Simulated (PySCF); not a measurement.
Run report: C3H11BrGe2Si, NMR shielding calculation

C3H11BrGe2Si, computed with GIAO PBE0/6-31G* NMR shielding, non-relativistic, gas phase (PySCF 2.14.0).

The geometry comes from this level: GFN2-xTB. Figures and captions count atoms from 1; the log counts them from 0 in places.

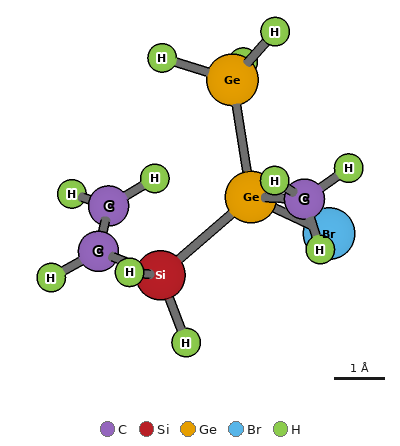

Figure 1. The structure as given in the input (ball-and-stick view, seen at a tilt). Sticks mark near contacts.

## Input file
```
{"job": {"xc": "PBE0", "basis": "6-31G*", "kind": "nmr", "pop": true}, "charge": 0, "multiplicity": 1}
C      2.376763     1.338935    -0.502337
C      2.506951     0.087750    -0.914486
Si     1.335534    -1.317345    -0.476114
Ge    -0.635805    -0.421807     0.568494
C     -2.176745    -1.699386     0.556023
Ge    -1.509022     1.778204    -0.069841
Br    -0.191002    -0.220776     2.867123
H      1.557838     1.651235     0.135391
H      3.075635     2.117257    -0.767142
H      3.352630    -0.164235    -1.543192
H      1.983425    -2.271791     0.428891
H      0.903444    -2.014602    -1.693303
H     -2.527215    -1.845254    -0.463108
H     -1.888847    -2.667968     0.959797
H     -3.005444    -1.316770     1.150064
H     -1.027396     2.929592     0.769458
H     -3.010375     1.884345    -0.043953
H     -1.129128     2.158932    -1.476629
```

The first line tells a small driver script what to run in PySCF; the rest is the geometry in Å.

Machine: 1 CPU thread, shared host.

Launched with:
```bash
OMP_NUM_THREADS=1 python <driver script> task.json out
```

## Log
```
coarse grid: 71312 points
cycle   1  E = -7136.5610294058  dE = -1.927e+00  |g| = 6.477e-01  |ddm| = 3.857e+00
cycle   2  E = -7136.5260963353  dE =  3.493e-02  |g| = 7.705e-01  |ddm| = 1.315e+00
cycle   3  E = -7136.6360020158  dE = -1.099e-01  |g| = 6.264e-02  |ddm| = 8.078e-01
cycle   4  E = -7136.6367276443  dE = -7.256e-04  |g| = 2.141e-02  |ddm| = 9.301e-02
cycle   5  E = -7136.6368307578  dE = -1.031e-04  |g| = 7.984e-03  |ddm| = 3.260e-02
cycle   6  E = -7136.6368439769  dE = -1.322e-05  |g| = 2.735e-03  |ddm| = 8.471e-03
cycle   7  E = -7136.6368460789  dE = -2.102e-06  |g| = 4.295e-04  |ddm| = 3.059e-03
final grid: 143792 points
cycle   8  E = -7136.6368647022  dE =  1.764e-08  |g| = 6.271e-04  |ddm| = 1.773e-03
cycle   9  E = -7136.6368645112  dE =  1.909e-07  |g| = 1.047e-03  |ddm| = 1.521e-03
cycle  10  E = -7136.6368648014  dE = -2.902e-07  |g| = 8.474e-05  |ddm| = 9.476e-04
cycle  11  E = -7136.6368648028  dE = -1.317e-09  |g| = 7.977e-06  |ddm| = 7.133e-05
cycle  12  E = -7136.6368648028  dE = -3.638e-12  |g| = 2.979e-06  |ddm| = 1.145e-05
```

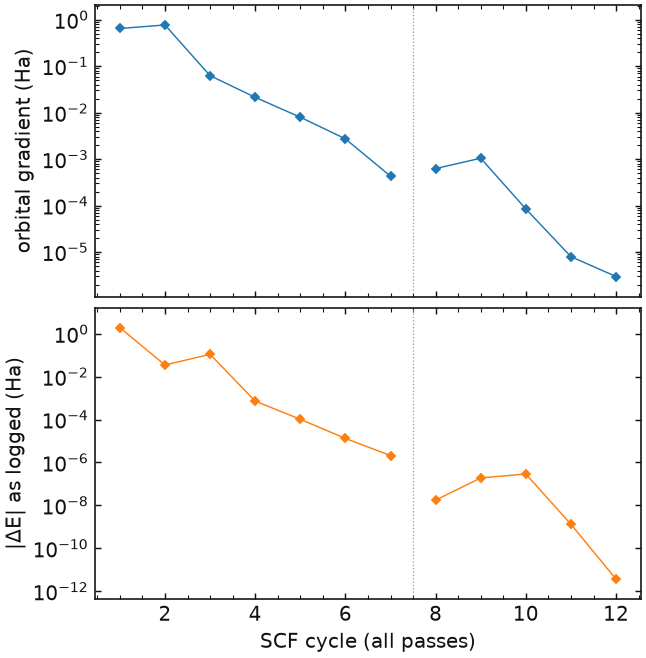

Figure 2. Convergence of the self-consistent field: orbital gradient and size of the energy change against the SCF cycle. The dotted line marks the change from a coarse to the final integration grid. The first 7 cycles use a coarse grid, the final grid takes over at cycle 8, and the field converges after 12 cycles in all.

```
converged SCF energy = -7136.6368648028

GIAO shielding tensors (ppm)
atom      isotropic    diamagn.    paramagn.     s11        s22        s33       span
  0 C       62.055     258.854    -196.799    -47.821     63.379    170.606    218.427
  1 C       76.494     254.749    -178.254    -22.344     64.169    187.659    210.003
  2 Si     442.443     884.602    -442.159    393.533    449.958    483.839     90.306
  3 Ge    1505.537    2758.796   -1253.258   1409.726   1446.599   1660.287    250.561
  4 C      183.204     247.488     -64.284    166.741    182.791    200.080     33.339
  5 Ge    1774.567    2761.620    -987.054   1705.224   1771.428   1847.048    141.824
  6 Br    2713.657    3123.588    -409.931   2567.858   2692.467   2880.646    312.787
  7 H       26.082      36.054      -9.972     22.626     26.054     29.566      6.941
  8 H       25.859      28.795      -2.936     23.964     25.206     28.409      4.445
  9 H       26.146      27.016      -0.870     24.304     26.679     27.454      3.150
 10 H       27.647      30.385      -2.738     23.731     26.337     32.873      9.142
 11 H       27.759      31.327      -3.568     23.672     26.129     33.477      9.804
 12 H       31.791      30.083       1.708     26.498     28.548     40.328     13.830
 13 H       31.193      29.218       1.975     26.103     28.722     38.753     12.650
 14 H       31.164      29.069       2.095     26.248     29.329     37.914     11.665
 15 H       28.580      30.402      -1.822     21.498     23.983     40.259     18.761
 16 H       28.570      29.882      -1.312     21.217     23.594     40.898     19.681
 17 H       28.718      31.387      -2.670     21.370     23.882     40.901     19.532
```

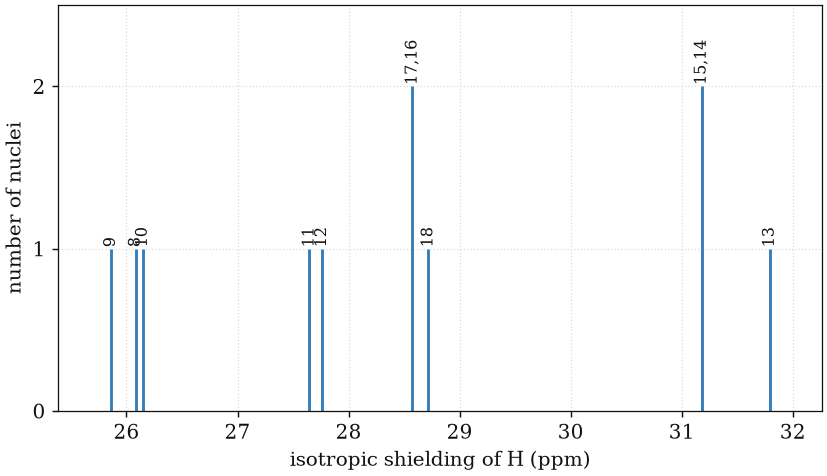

Figure 3. Isotropic shieldings of the hydrogen nuclei in this fixed geometry, labelled by atom number; shielding grows to the right, so chemical shift grows to the left. The least shielded is H9 (25.9 ppm), the most shielded H13 (31.8 ppm).

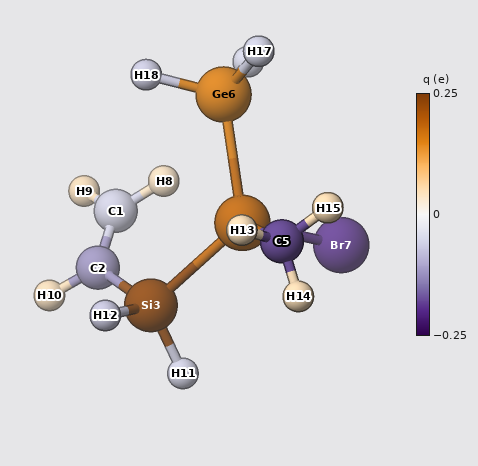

Figure 4. Hirshfeld charges, as the colour of each atom (ball-and-stick view, seen at a tilt; atoms are numbered from 1 in the order of the input). By element: C −0.18 to −0.06, Si +0.24, Ge +0.15 to +0.18, Br −0.19 and H −0.07 to +0.05 e.

## Key numbers

| quantity | value |
| --- | --- |
| outcome | converged |
| total energy | −7136.636865 hartree |
| HOMO | −7.33 eV |
| LUMO | −0.80 eV |
| dipole moment | 2.72 D |
| isotropic shielding, C | 62.1 to 183.2 ppm |
| isotropic shielding, Si | 442.4 ppm |
| isotropic shielding, Ge | 1505.5 to 1774.6 ppm |
| isotropic shielding, Br | 2713.7 ppm |
| isotropic shielding, H | 25.9 to 31.8 ppm |
| wall time | 35 s |
| peak memory | 1.1 GiB |

Spin–orbit coupling is left out, which matters for the heavy atoms.

Hardware: one thread of Intel Xeon 6975P-C. The machine was shared with other jobs.
